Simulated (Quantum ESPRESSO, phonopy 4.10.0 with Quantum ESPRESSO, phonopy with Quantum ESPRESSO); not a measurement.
# MoS2, 1 layer: zone-centre modes from displaced atoms

Is this structure of MoS2, 1 layer stable at the zone centre?

Method: DFT LDA, plane waves, GBRV ultrasoft pseudopotentials (first level), in Quantum ESPRESSO 7.5.

**1. The starting structure**

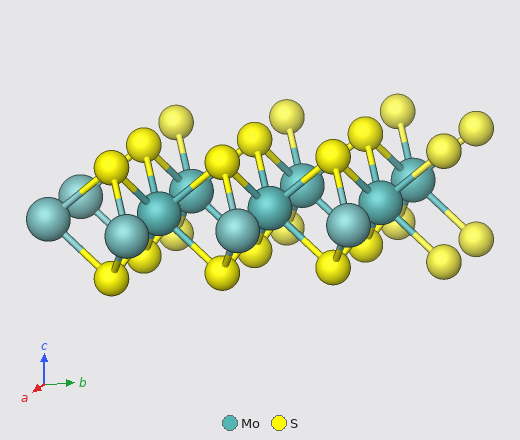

The cell as given, slightly off an axis (molybdenum teal, sulfur yellow). 2×3×1 cells are drawn. Some periodic images of atoms are drawn too.

The cell holds 3 atoms: 1 Mo and 2 S. Its edges and angles: a = 3.160 Å, b = 3.160 Å, c = 18.140 Å, α = 90.0°, β = 90.0°, γ = 120.0°. Vacuum lies along c.

Structure file:

```cif
data_structure
_symmetry_space_group_name_H-M 'P 1'
_symmetry_Int_Tables_number 1
_cell_length_a 3.1600
_cell_length_b 3.1600
_cell_length_c 18.1400
_cell_angle_alpha 90.000
_cell_angle_beta 90.000
_cell_angle_gamma 120.000
_cell_volume 156.87
loop_
_atom_site_label
_atom_site_type_symbol
_atom_site_fract_x
_atom_site_fract_y
_atom_site_fract_z
_atom_site_occupancy
Mo1 Mo 0.33333 0.66667 0.50000 1
S2 S 0.66667 0.33333 0.58655 1
S3 S 0.66667 0.33333 0.41345 1
```

**2. Relaxing the cell, Quantum ESPRESSO LDA**

A level has its own equilibrium cell, which is sought here; levels that aren't relaxed below take the first one's cell. Plane waves with GBRV ultrasoft potentials: the basis doesn't move with the atoms and converges with the cutoff.

Contents of relax.py:

```python
import os
import numpy as np
from ase.io import read, write
from ase.calculators.espresso import Espresso, EspressoProfile
from ase.constraints import FixSymmetry
from ase.optimize import BFGS
from ase.filters import FrechetCellFilter

def calculator(label):
    return Espresso(profile=EspressoProfile(command='mpirun -n 4 pw.x -nk 4', pseudo_dir=os.path.abspath('pseudo')), directory=label,
                    pseudopotentials={'Mo': 'Mo.upf', 'S': 'S.upf'}, kpts=(9, 9, 1),
                    input_data=dict(ecutwfc=54.0, ecutrho=324.0, occupations='smearing', smearing='gaussian', degauss=0.002, conv_thr=1e-10,
                                    mixing_beta=0.7, electron_maxstep=200, tprnfor=True, tstress=True))

atoms = read('POSCAR')
atoms.set_constraint(FixSymmetry(atoms, symprec=1e-3))
atoms.calc = calculator('relax')
opt = BFGS(FrechetCellFilter(atoms, mask=[1, 1, 0, 0, 0, 1]), trajectory='relax.traj')
if not opt.run(fmax=0.002, steps=80):
    raise RuntimeError('relaxation not converged')
print('cell', atoms.cell.cellpar().round(4), 'volume per atom', round(atoms.get_volume() / len(atoms), 4))
```

Contents of POSCAR:

```
Mo S 
 1.0000000000000000
     1.5800000000000001   -2.7366402759588260    0.0000000000000000
     1.5800000000000001    2.7366402759588260    0.0000000000000000
     0.0000000000000000    0.0000000000000000   18.1400000000000006
 Mo  S  
   1   2
Direct
  0.3333333333333332  0.6666666666666665  0.5000000000000000
  0.6666666666666665  0.3333333333333333  0.5865490628445424
  0.6666666666666665  0.3333333333333333  0.4134509371554576
```

Run with:

```bash
$ python relax.py
```

The log of the run:

```text
[clock times left out]
Step          Energy          fmax
BFGS:    0    -2556.340119        0.613865
BFGS:    1    -2556.357452        0.449911
BFGS:    2    -2556.372589        0.110938
BFGS:    3    -2556.372959        0.078509
BFGS:    4    -2556.373964        0.037970
BFGS:    5    -2556.374030        0.010388
BFGS:    6    -2556.374030        0.001436
cell [  3.119   3.119  18.14   90.     90.    120.   ] volume per atom 50.9433
```

The job ended after 2.3 min (4 MPI ranks of Arm Neoverse V1, shared host; 9.3 min of CPU time).

The steps of the relaxation:

| step | energy less that of the first step (eV) | largest force (eV/Å) | volume (Å³) |
| --- | --- | --- | --- |
| 1 | 0.0000 | 0.5879 | 156.87 |
| 2 | -0.0173 | 0.3747 | 155.96 |
| 3 | -0.0325 | 0.1109 | 153.81 |
| 4 | -0.0328 | 0.0785 | 153.76 |
| 5 | -0.0338 | 0.0091 | 153.17 |
| 6 | -0.0339 | 0.0091 | 152.90 |
| 7 | -0.0339 | 0.0014 | 152.83 |

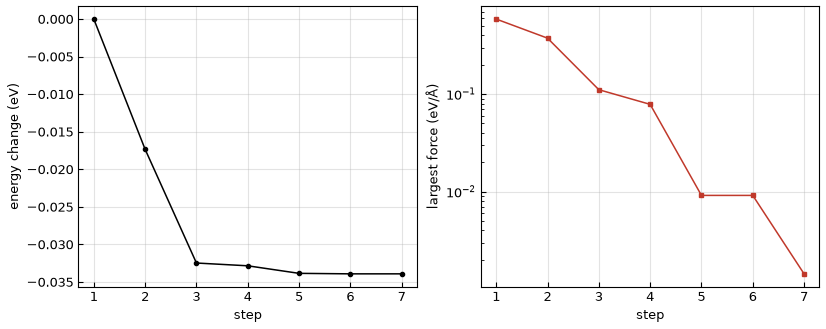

Energy and largest force along the relaxation.

| cell as run | before | after | change |
| --- | --- | --- | --- |
| a (Å) | 3.160 | 3.119 | -1.3 % |
| b (Å) | 3.160 | 3.119 | -1.3 % |

The atoms that moved most (Å, along periodic axes as changes of fractional coordinates times the final cell, across vacuum about the mean position):

| atom | dx | dy | dz | length |
| --- | --- | --- | --- | --- |
| S3 | 0.000 | 0.000 | 0.017 | 0.017 |
| S2 | 0.000 | 0.000 | -0.017 | 0.017 |

Final coordinates:

```xyz
3
Lattice="1.5595 -2.7012 0.0000 1.5595 2.7012 0.0000 0.0000 0.0000 18.1400" Properties=species:S:1:pos:R:3
Mo    1.5595    0.9004    9.0700
S     1.5595   -0.9004   10.6234
S     1.5595   -0.9004    7.5166
```

Worked out from the results:

* area per atom: 2.808 Å²

The cutoff is raised for this step, since the stress converges more slowly than the forces and a low one would shrink the cell.

**3. Displaced cells, Quantum ESPRESSO LDA (own cell)**

At the zone centre all cells move alike, so single atoms of the unit cell are moved, by 0.02 Å along the few directions that symmetry leaves unlike. In this tall cell the chosen directions point almost along c, so the in-plane shifts are only some thousandths of an Å and the in-plane and shear modes carry more noise.

Contents of forces.py:

```python
import os
import numpy as np
from ase.io import read, write
from ase.calculators.espresso import Espresso, EspressoProfile
from glob import glob

def calculator(label):
    return Espresso(profile=EspressoProfile(command='mpirun -n 4 pw.x -nk 4', pseudo_dir=os.path.abspath('pseudo')), directory=label,
                    pseudopotentials={'Mo': 'Mo.upf', 'S': 'S.upf'}, kpts=(9, 9, 1),
                    input_data=dict(ecutwfc=40.0, ecutrho=240.0, occupations='smearing', smearing='gaussian', degauss=0.002, conv_thr=1e-10,
                                    mixing_beta=0.7, electron_maxstep=200, tprnfor=True, tstress=False))

forces = []
for name in sorted(glob('POSCAR-*')):
    atoms = read(name, format='vasp')
    atoms.calc = calculator(name.replace('POSCAR', 'disp'))
    forces.append(atoms.get_forces())
    print(name, 'energy', round(atoms.get_potential_energy(), 6), 'eV  largest force', round(float(abs(forces[-1]).max()), 5), 'eV/A', flush=True)
np.save('forces.npy', np.array(forces))
```

Contents of POSCAR:

```
Mo S 
 1.0000000000000000
     1.5595169771174744   -2.7011626396336967    0.0000000000000000
     1.5595169771174748    2.7011626396336967    0.0000000000000000
     0.0000000000000000    0.0000000000000000   18.1400000000000006
 Mo  S  
   1   2
Direct
  0.3333333333333333  0.6666666666666666  0.5000000000000000
  0.6666666666666665  0.3333333333333333  0.5856343000000001
  0.6666666666666665  0.3333333333333333  0.4143657000000000
```

Contents of displace.py:

```python
import phonopy
from phonopy.interface.calculator import read_crystal_structure, write_supercells_with_displacements

cell, info = read_crystal_structure('POSCAR', interface_mode='vasp')
ph = phonopy.Phonopy(cell, supercell_matrix=[1, 1, 1], primitive_matrix='P')
ph.generate_displacements(distance=0.02)
write_supercells_with_displacements('vasp', ph.supercell, ph.supercells_with_displacements)
ph.save('phonopy_disp.yaml')
print(len(ph.supercells_with_displacements), 'displaced supercells of', len(ph.supercell), 'atoms')
```

Run with:

```bash
$ python displace.py
$ python forces.py
```

The log of the run:

```text
POSCAR-001 energy -2556.353066 eV  largest force 0.63698 eV/A
POSCAR-002 energy -2556.355931 eV  largest force 0.34975 eV/A
POSCAR-003 energy -2556.355868 eV  largest force 0.36333 eV/A
```

Run time: 80 s. Hardware: 4 MPI ranks.

The largest force components lie between 0.35 and 0.64 eV/Å. The forces are taken at 40 Ry, well under the cutoff of the relaxation, so they carry a larger basis error.

**4. From forces to phonons, Quantum ESPRESSO LDA (own cell)**

Forces over shifts give the constants, symmetry fills in the rest, and the drift of the forces is removed so that the acoustic modes vanish at Γ.

Contents of phonons.py:

```python
import numpy as np
import phonopy

ph = phonopy.load('phonopy_disp.yaml', produce_fc=False, is_nac=False)
f = np.load('forces.npy')
ph.forces = f - f.mean(axis=1, keepdims=True)
ph.produce_force_constants()
ph.symmetrize_force_constants()
ph.run_qpoints([[0, 0, 0]])
print('THz', np.round(ph.qpoints.frequencies[0], 3))
ph.set_irreps([0, 0, 0], degeneracy_tolerance=0.05)
ph.show_irreps()
```

Run with:

```bash
$ python phonons.py
```

The log of the run:

```text
THz [-0.    -0.     0.     8.702  8.702 11.776 11.776 12.347 14.336]

-------------------------------
  Irreducible representations
-------------------------------
q-point: [0. 0. 0.]
Point group: -6m2
Point group at q-point: -6m2

Original rotation matrices:

     1         2         3         4         5         6
 --------  --------  --------  --------  --------  --------
  1  0  0  -1  1  0   0 -1  0   1  0  0  -1  1  0   0 -1  0
  0  1  0  -1  0  0   1 -1  0   0  1  0  -1  0  0   1 -1  0
  0  0  1   0  0 -1   0  0  1   0  0 -1   0  0  1   0  0 -1

     7         8         9        10        11        12
 --------  --------  --------  --------  --------  --------
  0 -1  0   1  0  0  -1  1  0   0 -1  0   1  0  0  -1  1  0
 -1  0  0   1 -1  0   0  1  0  -1  0  0   1 -1  0   0  1  0
  0  0 -1   0  0  1   0  0 -1   0  0  1   0  0 -1   0  0  1

Transformation matrix:

 1.000  0.000  0.000
 0.000  1.000  0.000
 0.000  0.000  1.000

Rotation matrices after transformation matrix:

     E        S3        C3        sgh       C3        S3
 --------  --------  --------  --------  --------  --------
  1  0  0  -1  1  0   0 -1  0   1  0  0  -1  1  0   0 -1  0
  0  1  0  -1  0  0   1 -1  0   0  1  0  -1  0  0   1 -1  0
  0  0  1   0  0 -1   0  0  1   0  0 -1   0  0  1   0  0 -1

    C'2       sgv       C'2       sgv       C'2       sgv
 --------  --------  --------  --------  --------  --------
  0 -1  0   1  0  0  -1  1  0   0 -1  0   1  0  0  -1  1  0
 -1  0  0   1 -1  0   0  1  0  -1  0  0   1 -1  0   0  1  0
  0  0 -1   0  0  1   0  0 -1   0  0  1   0  0 -1   0  0  1

Character table:

  1 (  -0.000): Not found. Try adjusting tolerance value in IRREPS.
    ( 3,   0.0) ( 2, 180.0) ( 0,   0.0) ( 1,   0.0) ( 0,   0.0) ( 2, 180.0)
    ( 1, 180.0) ( 1,   0.0) ( 1, 180.0) ( 1,   0.0) ( 1, 180.0) ( 1,   0.0)

  4 (   8.702): E''
    ( 2,   0.0) ( 1,   0.0) ( 1, 180.0) ( 2, 180.0) ( 1, 180.0) ( 1,   0.0)
    ( 0,   0.0) ( 0,   0.0) ( 0,   0.0) ( 0,   0.0) ( 0,   0.0) ( 0,   0.0)

  6 (  11.776): E'
    ( 2,   0.0) ( 1, 180.0) ( 1, 180.0) ( 2,   0.0) ( 1, 180.0) ( 1, 180.0)
    ( 0,   0.0) ( 0,   0.0) ( 0,   0.0) ( 0,   0.0) ( 0,   0.0) ( 0,   0.0)

  8 (  12.347): A1'
    ( 1,   0.0) ( 1,   0.0) ( 1,   0.0) ( 1,   0.0) ( 1,   0.0) ( 1,   0.0)
    ( 1,   0.0) ( 1,   0.0) ( 1,   0.0) ( 1,   0.0) ( 1,   0.0) ( 1,   0.0)

  9 (  14.336): A2''
    ( 1,   0.0) ( 1, 180.0) ( 1,   0.0) ( 1, 180.0) ( 1,   0.0) ( 1, 180.0)
    ( 1, 180.0) ( 1,   0.0) ( 1, 180.0) ( 1,   0.0) ( 1, 180.0) ( 1,   0.0)
```

Worked out from the results:

```
highest optical zone-centre mode (no LO-TO term) : 478.2 cm⁻¹
lowest optical zone-centre mode                  : 290.3 cm⁻¹
```

No LO-TO term; unit eigenvectors of the mass-weighted matrix. Modes at Γ, with each element's share of the kinetic energy:

| mode | frequency (cm⁻¹) | Mo % | S % |
| --- | --- | --- | --- |
| 1 | 0.0 | 60 | 40 |
| 2 | 0.0 | 60 | 40 |
| 3 | 0.0 | 60 | 40 |
| 4 | 290.3 | 0 | 100 |
| 5 | 290.3 | 0 | 100 |
| 6 | 392.8 | 40 | 60 |
| 7 | 392.8 | 40 | 60 |
| 8 | 411.9 | 0 | 100 |
| 9 | 478.2 | 40 | 60 |

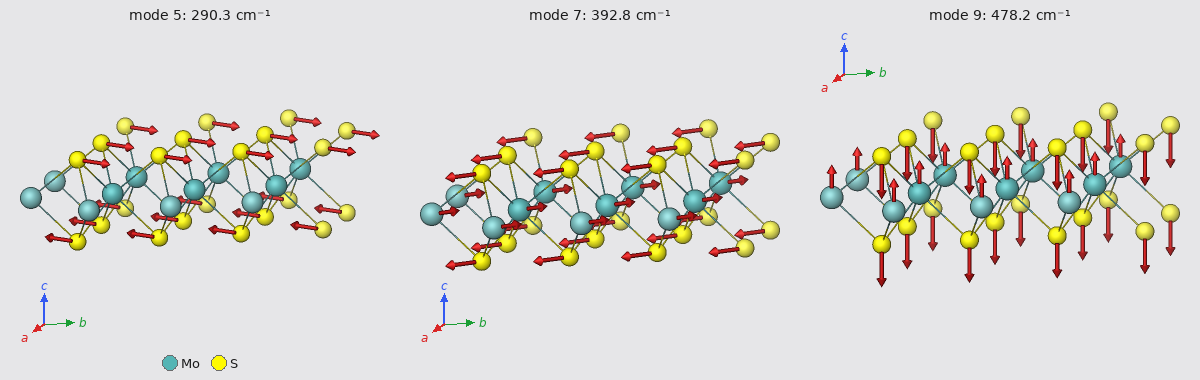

Displacement patterns of modes 5, 7 and 9 at Γ; arrows are exaggerated. 2×3×1 cells are drawn. Some periodic images of atoms are drawn too.

The lowest optical mode at Γ lies at 290 cm⁻¹.

**5. The level's own cell, Quantum ESPRESSO PBEsol**

A level has its own equilibrium cell, which is sought here; levels that aren't relaxed below take the first one's cell. Plane waves with GBRV ultrasoft potentials: the basis doesn't move with the atoms and converges with the cutoff.

The potential files change with the level, under the same file names as before.

This step: DFT PBEsol, plane waves, GBRV ultrasoft pseudopotentials (Quantum ESPRESSO 7.5).

relax.py is that of step 2.

POSCAR is that of step 3.

Run with:

```bash
$ python relax.py
```

The log of the run:

```text
[clock times left out]
Step          Energy          fmax
BFGS:    0    -2552.076510        0.282421
BFGS:    1    -2552.079714        0.204390
BFGS:    2    -2552.082500        0.046675
BFGS:    3    -2552.082617        0.048044
BFGS:    4    -2552.082989        0.019950
BFGS:    5    -2552.083020        0.004640
BFGS:    6    -2552.083010        0.000198
cell [  3.1388   3.1388  18.14    90.      90.     120.    ] volume per atom 51.5903
```

Run time: 2.3 min. Hardware: 4 MPI ranks.

Relaxation path:

| step | energy less that of the first step (eV) | largest force (eV/Å) | volume (Å³) |
| --- | --- | --- | --- |
| 1 | 0.0000 | 0.2302 | 152.83 |
| 2 | -0.0032 | 0.1342 | 153.24 |
| 3 | -0.0060 | 0.0467 | 154.16 |
| 4 | -0.0061 | 0.0480 | 154.28 |
| 5 | -0.0065 | 0.0200 | 154.76 |
| 6 | -0.0065 | 0.0046 | 154.78 |
| 7 | -0.0065 | 0.0002 | 154.77 |

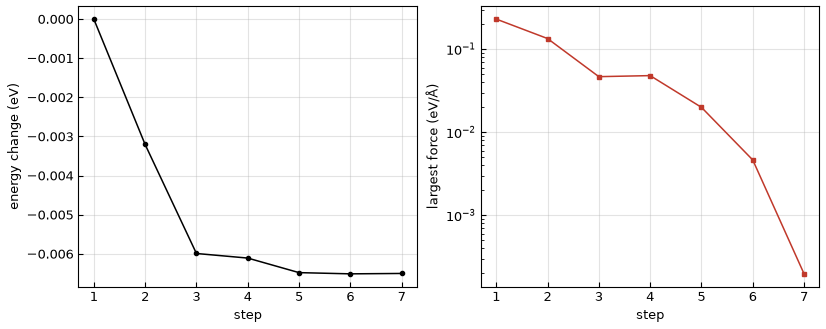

Energy and largest force along the relaxation.

| cell as run | before | after | change |
| --- | --- | --- | --- |
| a (Å) | 3.119 | 3.139 | +0.6 % |
| b (Å) | 3.119 | 3.139 | +0.6 % |

Final coordinates:

```xyz
3
Lattice="1.5694 -2.7183 0.0000 1.5694 2.7183 0.0000 0.0000 0.0000 18.1400" Properties=species:S:1:pos:R:3
Mo    1.5694    0.9061    9.0700
S     1.5694   -0.9061   10.6281
S     1.5694   -0.9061    7.5119
```

Numbers from this step:

```
area per atom : 2.844 Å²
```

The cutoff is raised for this step, since the stress converges more slowly than the forces and a low one would shrink the cell.

**6. Displaced cells, Quantum ESPRESSO PBEsol (own cell)**

In this tall cell the chosen directions point almost along c, so the in-plane shifts are only some thousandths of an Å and the in-plane and shear modes carry more noise.

forces.py is that of step 3.

Contents of POSCAR:

```
Mo S 
 1.0000000000000000
     1.5693899162566136   -2.7182630718427201    0.0000000000000000
     1.5693899162566136    2.7182630718427201    0.0000000000000000
     0.0000000000000000    0.0000000000000000   18.1400000000000006
 Mo  S  
   1   2
Direct
  0.3333333333333331  0.6666666666666665  0.5000000000000000
  0.6666666666666665  0.3333333333333333  0.5858906000000000
  0.6666666666666665  0.3333333333333333  0.4141094000000000
```

displace.py is that of step 3.

Run with:

```bash
$ python displace.py
$ python forces.py
```

The log of the run:

```text
POSCAR-001 energy -2552.063401 eV  largest force 0.62329 eV/A
POSCAR-002 energy -2552.0662 eV  largest force 0.34137 eV/A
POSCAR-003 energy -2552.066149 eV  largest force 0.35474 eV/A
```

It took 73 s on 4 MPI ranks; 4.8 min of CPU time.

The largest force components lie between 0.34 and 0.62 eV/Å. The forces are taken at 40 Ry, well under the cutoff of the relaxation, so they carry a larger basis error.

**7. Force constants by phonopy, Quantum ESPRESSO PBEsol (own cell)**

phonons.py is that of step 4.

Run with:

```bash
$ python phonons.py
```

The log of the run:

```text
THz [-0.     0.     0.     8.579  8.579 11.586 11.586 12.196 14.179]

-------------------------------
  Irreducible representations
-------------------------------
q-point: [0. 0. 0.]
Point group: -6m2
Point group at q-point: -6m2

Original rotation matrices:

     1         2         3         4         5         6
 --------  --------  --------  --------  --------  --------
  1  0  0  -1  1  0   0 -1  0   1  0  0  -1  1  0   0 -1  0
  0  1  0  -1  0  0   1 -1  0   0  1  0  -1  0  0   1 -1  0
  0  0  1   0  0 -1   0  0  1   0  0 -1   0  0  1   0  0 -1

     7         8         9        10        11        12
 --------  --------  --------  --------  --------  --------
  0 -1  0   1  0  0  -1  1  0   0 -1  0   1  0  0  -1  1  0
 -1  0  0   1 -1  0   0  1  0  -1  0  0   1 -1  0   0  1  0
  0  0 -1   0  0  1   0  0 -1   0  0  1   0  0 -1   0  0  1

Transformation matrix:

 1.000  0.000  0.000
 0.000  1.000  0.000
 0.000  0.000  1.000

Rotation matrices after transformation matrix:

     E        S3        C3        sgh       C3        S3
 --------  --------  --------  --------  --------  --------
  1  0  0  -1  1  0   0 -1  0   1  0  0  -1  1  0   0 -1  0
  0  1  0  -1  0  0   1 -1  0   0  1  0  -1  0  0   1 -1  0
  0  0  1   0  0 -1   0  0  1   0  0 -1   0  0  1   0  0 -1

    C'2       sgv       C'2       sgv       C'2       sgv
 --------  --------  --------  --------  --------  --------
  0 -1  0   1  0  0  -1  1  0   0 -1  0   1  0  0  -1  1  0
 -1  0  0   1 -1  0   0  1  0  -1  0  0   1 -1  0   0  1  0
  0  0 -1   0  0  1   0  0 -1   0  0  1   0  0 -1   0  0  1

Character table:

  1 (  -0.000): Not found. Try adjusting tolerance value in IRREPS.
    ( 3,   0.0) ( 2, 180.0) ( 0,   0.0) ( 1,   0.0) ( 0,   0.0) ( 2, 180.0)
    ( 1, 180.0) ( 1,   0.0) ( 1, 180.0) ( 1,   0.0) ( 1, 180.0) ( 1,   0.0)

  4 (   8.579): E''
    ( 2,   0.0) ( 1,   0.0) ( 1, 180.0) ( 2, 180.0) ( 1, 180.0) ( 1,   0.0)
    ( 0,   0.0) ( 0,   0.0) ( 0,   0.0) ( 0,   0.0) ( 0,   0.0) ( 0,   0.0)

  6 (  11.586): E'
    ( 2,   0.0) ( 1, 180.0) ( 1, 180.0) ( 2,   0.0) ( 1, 180.0) ( 1, 180.0)
    ( 0,   0.0) ( 0,   0.0) ( 0,   0.0) ( 0,   0.0) ( 0,   0.0) ( 0,   0.0)

  8 (  12.196): A1'
    ( 1,   0.0) ( 1,   0.0) ( 1,   0.0) ( 1,   0.0) ( 1,   0.0) ( 1,   0.0)
    ( 1,   0.0) ( 1,   0.0) ( 1,   0.0) ( 1,   0.0) ( 1,   0.0) ( 1,   0.0)

  9 (  14.179): A2''
    ( 1,   0.0) ( 1, 180.0) ( 1,   0.0) ( 1, 180.0) ( 1,   0.0) ( 1, 180.0)
    ( 1, 180.0) ( 1,   0.0) ( 1, 180.0) ( 1,   0.0) ( 1, 180.0) ( 1,   0.0)
```

Worked out from the results:

| Property | Result |
| --- | --- |
| highest optical zone-centre mode (no LO-TO term) | 473.0 cm⁻¹ |
| lowest optical zone-centre mode | 286.2 cm⁻¹ |

No LO-TO term; unit eigenvectors of the mass-weighted matrix. The modes at Γ (shares of kinetic energy by element, %):

| mode | frequency (cm⁻¹) | Mo % | S % |
| --- | --- | --- | --- |
| 1 | 0.0 | 60 | 40 |
| 2 | 0.0 | 60 | 40 |
| 3 | 0.0 | 60 | 40 |
| 4 | 286.2 | 0 | 100 |
| 5 | 286.2 | 0 | 100 |
| 6 | 386.5 | 40 | 60 |
| 7 | 386.5 | 40 | 60 |
| 8 | 406.8 | 0 | 100 |
| 9 | 473.0 | 40 | 60 |

The highest optical mode goes from 478 cm⁻¹ in the first level to 473 cm⁻¹, in a cell 1.3 % larger, which alone would push it that way.

**8. The two compared: Quantum ESPRESSO LDA GBRV ultrasoft 40 (own cell) and Quantum ESPRESSO PBEsol GBRV ultrasoft 40 (own cell)**

Modes are matched by rank at each shared wavevector, so modes of unlike symmetry can be paired where their order differs.

Worked out from the results:

| Property | Result |
| --- | --- |
| root-mean-square difference | 5.27 cm⁻¹ |
| largest difference | 6.34 cm⁻¹ |

Mode numbers are those of the first run; the acoustic modes at Γ are left out. Frequencies side by side, by row:

| q (reciprocal lattice) | mode | Quantum ESPRESSO LDA GBRV ultrasoft 40 (own cell) (cm⁻¹) | Quantum ESPRESSO PBEsol GBRV ultrasoft 40 (own cell) (cm⁻¹) |
| --- | --- | --- | --- |
| 0 0 0 | 4 | 290.3 | 286.2 |
| 0 0 0 | 5 | 290.3 | 286.2 |
| 0 0 0 | 6 | 392.8 | 386.5 |
| 0 0 0 | 7 | 392.8 | 386.5 |
| 0 0 0 | 8 | 411.9 | 406.8 |
| 0 0 0 | 9 | 478.2 | 473 |

The largest difference on the solved modes is 6.3 cm⁻¹, 1.3 % of the first level's highest frequency, between 393 and 386 cm⁻¹ as paired by rank.

**9. All levels side by side**

Results and cost are set side by side.

Optical modes at the zone centre, no LO-TO term; the CPU times of displaced-cell rows hold their relaxation where they had one. Levels:

| level | volume (Å³/atom) | highest (cm⁻¹) | median (cm⁻¹) | lowest optical (cm⁻¹) | imaginary modes | CPU time (s) |
| --- | --- | --- | --- | --- | --- | --- |
| Quantum ESPRESSO LDA GBRV ultrasoft 40 (own cell) | 50.94 | 478.2 | 392.8 | 290.3 | 0 | 874.1 |
| Quantum ESPRESSO PBEsol GBRV ultrasoft 40 (own cell) | 51.59 | 473 | 386.5 | 286.2 | 0 | 826.8 |

The highest mode spans 473.0 to 478.2 cm⁻¹ over the rows.

**10. Outcome**

```json
{
  "space group after relaxation": "P-6m2",
  "highest and lowest optical mode, Quantum ESPRESSO LDA GBRV ultrasoft 40 (own cell)": "478 and 290 cm⁻¹",
  "highest and lowest optical mode, Quantum ESPRESSO PBEsol GBRV ultrasoft 40 (own cell)": "473 and 286 cm⁻¹",
  "highest optical zone-centre mode (no LO-TO term) (first level)": "478.2 cm⁻¹"
}
```

What this shows: With Quantum ESPRESSO LDA the optical modes of MoS2 at the zone centre run from 290 to 478 cm⁻¹, so it is stable at Γ. Each in its own relaxed cell, Quantum ESPRESSO PBEsol GBRV ultrasoft 40 misses Quantum ESPRESSO LDA GBRV ultrasoft 40 by 1.1 % of its highest frequency (root mean square). Where modes are paired by rank, a crossing of modes can hide larger changes than these shares show. No row of the table has an imaginary mode at the zone centre; other wavevectors were not solved. These are harmonic frequencies at zero temperature: anharmonic shifts and linewidths and thermal expansion are left out. The sheet is repeated along c with vacuum between and no cut of the Coulomb interaction. The cell holds a single layer. Volumes include the vacuum, so their changes are changes of area.

[Host names and launcher messages were left out of these logs when they were recorded.]

[Logs are printed without paths, hosts, clocks, repeated set-up lines and the standing remarks that a program may print on its own settings, such as how far it seeks lower states.]

[Hosts, paths, dates, database ids (printed as entryN), source tags and the programs' standing remarks are cut or masked in the printed files.]
